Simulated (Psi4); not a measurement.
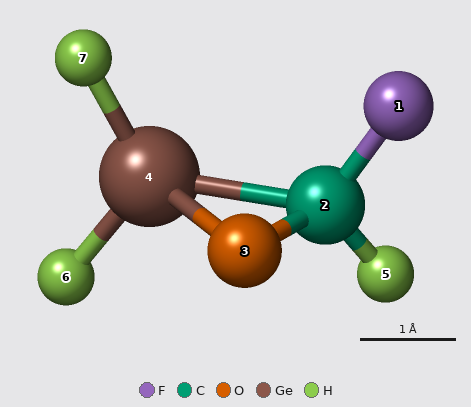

*The structure (ball-and-stick view, seen at a tilt; atoms are numbered from 1 in the order of the input). Sticks mark near contacts.*

Bond lengths as drawn: C–F 1.36 Å, C–Ge 1.92 Å, C–H 1.09 Å, C–O 1.36 Å, Ge–H 1.52 to 1.53 Å and Ge–O 1.87 Å.

**Single-point calculation of CH3FGeO**

The run: single-point calculation of CH3FGeO, SMILES F[CH]1[O][GeH2]1. Method and program: wB97X-D/def2-TZVP, RKS (Psi4 1.11).

The geometry comes from this level: PBE0-D4/def2-TZVP.

What the program printed
```
Psi4 1.11 release

   => Loading Basis Set <=

    Name: DEF2-TZVP
    Role: ORBITAL
    Keyword: BASIS

   => WB97X-D: Empirical Dispersion <=

    Chai and Head-Gordon Dispersion Correction

        s6 =       1.000000

         ---------------------------------------------------------
                                   SCF
                              RKS Reference
                        1 Threads,   1525 MiB Core
         ---------------------------------------------------------

  ==> Geometry <==

    Molecular point group: c1
    Full point group: C1

    Geometry (in Angstrom), charge = 0, multiplicity = 1:

       Center              X                  Y                   Z               Mass
    ------------   -----------------  -----------------  -----------------  -----------------
         F            0.726615723870    -1.846001333699     0.716468825890    18.998403162730
         C            0.528915723870    -0.515201333699     0.908568825890    12.000000000000
         O            1.270415723870     0.287698666301     0.097568825890    15.994914619570
         GE          -0.531284276130     0.475198666301    -0.354431174110    73.921177761000
         H            0.558615723870    -0.303301333699     1.979268825890     1.007825032230
         H           -0.981884276130     1.913898666301    -0.107531174110     1.007825032230
         H           -0.765984276130    -0.097901333699    -1.747931174110     1.007825032230

  Running in c1 symmetry.

  Rotational constants: A =      0.43011  B =      0.10699  C =      0.09424 [cm^-1]
  Rotational constants: A =  12894.50860  B =   3207.57320  C =   2825.17112 [MHz]
  Nuclear repulsion =  279.201884610847799

  Charge       = 0
  Multiplicity = 1
  Electrons    = 58
  Nalpha       = 29
  Nbeta        = 29

  ==> Algorithm <==

  SCF Algorithm Type is DF.
  DIIS enabled.
  MOM disabled.
  Fractional occupation disabled.
  Guess Type is SAD.
  Energy threshold   = 1.00e-06
  Density threshold  = 1.00e-06
  Integral threshold = 1.00e-12

  ==> Primary Basis <==

  Basis Set: DEF2-TZVP
    Blend: DEF2-TZVP
    Number of shells: 61
    Number of basis functions: 159
    Number of Cartesian functions: 181
    Spherical Harmonics?: true
    Max angular momentum: 3

  ==> DFT Potential <==

   => LibXC <=

    Version 7.1.2

   => Composite Functional: WB97X-D <=

    wB97X-D Hyb-GGA Exchange-Correlation Functional

    Deriv               =              1
    GGA                 =           TRUE
    Meta                =          FALSE

    Exchange Hybrid     =           TRUE
    MP2 Hybrid          =          FALSE

   => Exchange-Correlation Functionals <=

    1.0000   wB97X-D range-separated functional

   => Exact (HF) Exchange <=

    0.7780            HF,LR [omega = 0.2000]
    0.2220               HF

   => LibXC Density Thresholds  <==

    XC_HYB_GGA_XC_WB97X_D:  1.00E-14

   => Molecular Quadrature <=

    Radial Scheme          =       TREUTLER
    Pruning Scheme         =           NONE
    Nuclear Scheme         =       TREUTLER

    Blocking Scheme        =         OCTREE
    BS radius alpha        =              1
    Pruning alpha          =              1
    Radial Points          =             75
    Spherical Points       =            302
    Total Points           =         151622
    Total Blocks           =           1217
    Max Points             =            256
    Max Functions          =            154
    Weights Tolerance      =       1.00E-15

   => Loading Basis Set <=

    Name: (DEF2-TZVP AUX)
    Role: JKFIT
    Keyword: DF_BASIS_SCF

  ==> Integral Setup <==

  DFHelper Memory: AOs need 0.311 GiB; user supplied 0.598 GiB.
  SCF_SUBTYPE=INCORE selected. In-core MEM_DF algorithm will be used.
  Using in-core AOs.

  ==> MemDFJK: Density-Fitted J/K Matrices <==

    J tasked:                   Yes
    K tasked:                   Yes
    wK tasked:                  Yes
    Omega:                2.000E-01
    Memory [MiB]:               612
    Algorithm:                 Core
    Schwarz Cutoff:           1E-12
    Mask sparsity (%):       2.4841
    Fitting Condition:        1E-10

   => Auxiliary Basis Set <=

  Basis Set: (DEF2-TZVP AUX)
    Blend: DEF2-UNIVERSAL-JKFIT
    Number of shells: 153
    Number of basis functions: 549
    Number of Cartesian functions: 706
    Spherical Harmonics?: true
    Max angular momentum: 5

  Cached 100.0% of DFT collocation blocks in 0.519 [GiB].

  Minimum eigenvalue in the overlap matrix is 1.0734765174E-03.
  Reciprocal condition number of the overlap matrix is 1.6144275921E-04.
    Using symmetric orthogonalization.

  ==> Pre-Iterations <==

  SCF Guess: Superposition of Atomic Densities via on-the-fly atomic UHF (no occupation information).

   -------------------------
    Irrep   Nso     Nmo
   -------------------------
     A        159     159
   -------------------------
    Total     159     159
   -------------------------

  ==> Iterations <==

                           Total Energy        Delta E     RMS |[F,P]|

   @DF-RKS iter SAD: -2288.52116054094677   -2.28852e+03   0.00000e+00
   @DF-RKS iter   1: -2290.49909533818573   -1.97793e+00   1.91778e-02 DIIS
   @DF-RKS iter   2: -2288.72436962891152    1.77473e+00   3.22427e-02 DIIS
   @DF-RKS iter   3: -2292.01655767534885   -3.29219e+00   8.14292e-04 DIIS
   @DF-RKS iter   4: -2292.01794873332119   -1.39106e-03   7.47183e-04 DIIS
   @DF-RKS iter   5: -2292.02208186149846   -4.13313e-03   1.16269e-04 DIIS
   @DF-RKS iter   6: -2292.02221522290165   -1.33361e-04   5.97600e-05 DIIS
   @DF-RKS iter   7: -2292.02224649436585   -3.12715e-05   1.18819e-05 DIIS
   @DF-RKS iter   8: -2292.02224962014452   -3.12578e-06   3.25538e-06 DIIS
   @DF-RKS iter   9: -2292.02224999429973   -3.74155e-07   9.69807e-07 DIIS
  Energy and wave function converged.

  ==> Post-Iterations <==

   Electrons on quadrature grid:
      Ntotal   =   58.0000068760 ; deviation = 6.876e-06

    Orbital Energies [Eh]
    ---------------------

    Doubly Occupied:

       1A   -399.025406     2A    -49.975536     3A    -44.474346
       4A    -44.472314     5A    -44.472281     6A    -24.808973
       7A    -19.261850     8A    -10.424375     9A     -6.363139
      10A     -4.530697    11A     -4.525310    12A     -4.525220
      13A     -1.347410    14A     -1.341904    15A     -1.339825
      16A     -1.336463    17A     -1.335961    18A     -1.321674
      19A     -1.131937    20A     -0.744204    21A     -0.672050
      22A     -0.622662    23A     -0.579034    24A     -0.552599
      25A     -0.483239    26A     -0.468983    27A     -0.458404
      28A     -0.394194    29A     -0.332865

    Virtual:

      30A      0.020047    31A      0.079403    32A      0.105901
      33A      0.129542    34A      0.167851    35A      0.207428
      36A      0.212572    37A      0.236329    38A      0.265972
      39A      0.292433    40A      0.333521    41A      0.344558
      42A      0.351528    43A      0.380883    44A      0.394223
      45A      0.402501    46A      0.437569    47A      0.443748
      48A      0.492030    49A      0.519256    50A      0.529284
      51A      0.571863    52A      0.574384    53A      0.616797
      54A      0.677571    55A      0.704547    56A      0.737005
      57A      0.770600    58A      0.815970    59A      0.870151
      60A      0.890027    61A      0.912641    62A      0.929183
      63A      0.979762    64A      1.005692    65A      1.016962
      66A      1.032587    67A      1.085094    68A      1.095033
      69A      1.136321    70A      1.159288    71A      1.170270
      72A      1.206579    73A      1.249539    74A      1.332596
      75A      1.357778    76A      1.397886    77A      1.453556
      78A      1.554517    79A      1.676692    80A      1.683872
      81A      1.763593    82A      1.810335    83A      1.874945
      84A      1.907348    85A      1.927806    86A      1.953566
      87A      1.979002    88A      2.023334    89A      2.068507
      90A      2.152905    91A      2.212895    92A      2.268982
      93A      2.290368    94A      2.359826    95A      2.368735
      96A      2.425756    97A      2.463921    98A      2.472282
      99A      2.513160   100A      2.566745   101A      2.669499
     102A      2.703952   103A      2.717081   104A      2.779910
     105A      2.800600   106A      2.867985   107A      2.909754
     108A      2.941952   109A      2.998463   110A      3.028758
     111A      3.081998   112A      3.103585   113A      3.165832
     114A      3.188760   115A      3.273199   116A      3.306368
     117A      3.377884   118A      3.428305   119A      3.501676
     120A      3.586086   121A      3.665752   122A      3.690010
     123A      3.832819   124A      3.875092   125A      4.002659
     126A      4.224822   127A      4.299833   128A      4.392814
     129A      4.579990   130A      4.874263   131A      5.157123
     132A      5.332467   133A      5.351391   134A      5.434244
     135A      5.439182   136A      5.858924   137A      5.914577
     138A      6.035383   139A      6.382687   140A      6.573508
     141A      6.707505   142A      6.803269   143A      6.911422
     144A      6.968709   145A      6.976371   146A      7.068695
     147A      7.090895   148A      7.241345   149A      7.324585
     150A      7.393140   151A      7.480944   152A      8.461738
     153A      8.466831   154A      8.856958   155A      8.913310
     156A      9.083438   157A     22.521636   158A     43.828506
     159A     57.220421

    Final Occupation by Irrep:
              A
    DOCC [    29 ]
    NA   [    29 ]
    NB   [    29 ]

  @DF-RKS Final Energy: -2292.02224999429973

   => Energetics <=

    Nuclear Repulsion Energy =            279.2018846108477987
    One-Electron Energy =               -3746.9266894541106012
    Two-Electron Energy =                1252.7807524060385731
    DFT Exchange-Correlation Energy =     -77.0766650451727457
    Empirical Dispersion Energy =          -0.0015325119026646
    VV10 Nonlocal Energy =                  0.0000000000000000
    Total Energy =                      -2292.0222499942997274

Computation Completed

Properties will be evaluated at   0.000000,   0.000000,   0.000000 [a0]

Properties computed using the SCF density matrix

 Multipole Moments:

 ------------------------------------------------------------------------------------
     Multipole            Electronic (a.u.)      Nuclear  (a.u.)        Total (a.u.)
 ------------------------------------------------------------------------------------

 L = 1.  Multiply by 2.5417464519 to convert [e a0] to [Debye]
 Dipole X            :         -4.1892045            3.1861009           -1.0031036
 Dipole Y            :          1.8450854           -1.2936637            0.5514217
 Dipole Z            :         -2.7561073            2.7631422            0.0070350
 Magnitude           :                                                    1.1446975

 ------------------------------------------------------------------------------------

	total time  =          8 seconds =       0.13 minutes

  Variable Map:
  ----------------------------------------------------------------------------
  "CURRENT ENERGY"                       =>   -2292.022249994300
  "CURRENT REFERENCE ENERGY"             =>   -2292.022249994300
  "DD SOLVATION ENERGY"                  =>       0.000000000000
  "DFT FUNCTIONAL TOTAL ENERGY"          =>   -2292.020717482397
  "DFT TOTAL ENERGY"                     =>   -2292.022249994300
  "DFT VV10 ENERGY"                      =>       0.000000000000
  "DFT XC ENERGY"                        =>     -77.076665045173
  "DISPERSION CORRECTION ENERGY"         =>      -0.001532511903
  "GRID ELECTRONS ALPHA"                 =>      29.000003437987
  "GRID ELECTRONS BETA"                  =>      29.000003437987
  "GRID ELECTRONS TOTAL"                 =>      58.000006875974
  "NUCLEAR REPULSION ENERGY"             =>     279.201884610848
  "ONE-ELECTRON ENERGY"                  =>   -3746.926689454111
  "PCM POLARIZATION ENERGY"              =>       0.000000000000
  "PE ENERGY"                            =>       0.000000000000
  "SCF ITERATION ENERGY"                 =>   -2292.022249994300
  "SCF ITERATIONS"                       =>       9.000000000000
  "SCF TOTAL ENERGY"                     =>   -2292.022249994300
  "TWO-ELECTRON ENERGY"                  =>    1252.780752406039
  "WB97X-D DISPERSION CORRECTION ENERGY" =>      -0.001532511903
  "XC GRID RADIAL POINTS"                =>      75.000000000000
  "XC GRID SPHERICAL POINTS"             =>     302.000000000000
  "XC GRID TOTAL POINTS"                 =>  151622.000000000000

  Array Variable Map:
  ----------------------------------------------------------------------------
  "CURRENT DIPOLE"                       =>      -1.003103643415 ... 0.007034974779 1 by 3
  "SCF DIPOLE"                           =>      -1.003103643415 ... 0.007034974779 1 by 3
  "SCF TOTAL ENERGIES"                   =>   -2288.521160540947 ... -2292.022249994300 1 by 10

    Psi4 run time: 0:00:07.85
```

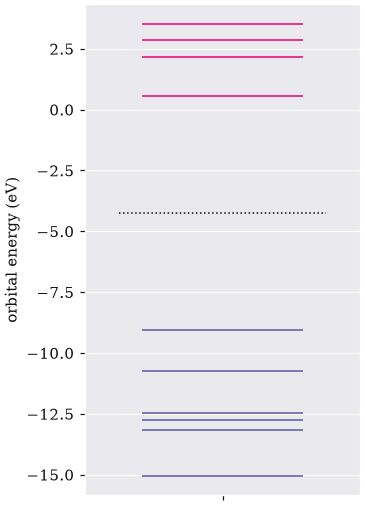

*Orbital energies near the frontier; the dotted line parts filled from empty levels, and levels within 0.02 eV of each other stand side by side.*

Highest filled −9.06 eV, lowest empty 0.55 eV, 9.61 eV apart.

This output came from the following input.

The input (input.in)
```
memory 1600 mb

molecule m {
  F      0.620300    -1.843500     0.496800
  C      0.422600    -0.512700     0.688900
  O      1.164100     0.290200    -0.122100
  Ge    -0.637600     0.477700    -0.574100
  H      0.452300    -0.300800     1.759600
  H     -1.088200     1.916400    -0.327200
  H     -0.872300    -0.095400    -1.967600
  units angstrom
  symmetry c1
}

set {
  basis                   def2-TZVP
  scf_type                df
  scf_initial_accelerator none
}

E, wfn = energy("wb97x-d", return_wfn=True)
print_variables()
```

Command:
```bash
psi4 -i input.in -o input.out -n 1
```

Key numbers

| quantity | value |
| --- | --- |
| outcome | converged |
| total energy | −2292.022250 hartree |
| dispersion energy | −0.001533 hartree |
| basis functions | 159 |
| HOMO | −9.06 eV |
| LUMO | 0.55 eV |
| dipole moment | 2.91 D |
| hardware | 1 thread of INTEL XEON PLATINUM @ 2.30GHz (Emerald Rapids), 24 GiB of memory available, shared host |
| wall time | 8.7 s |
| peak memory | 1.1 GiB |
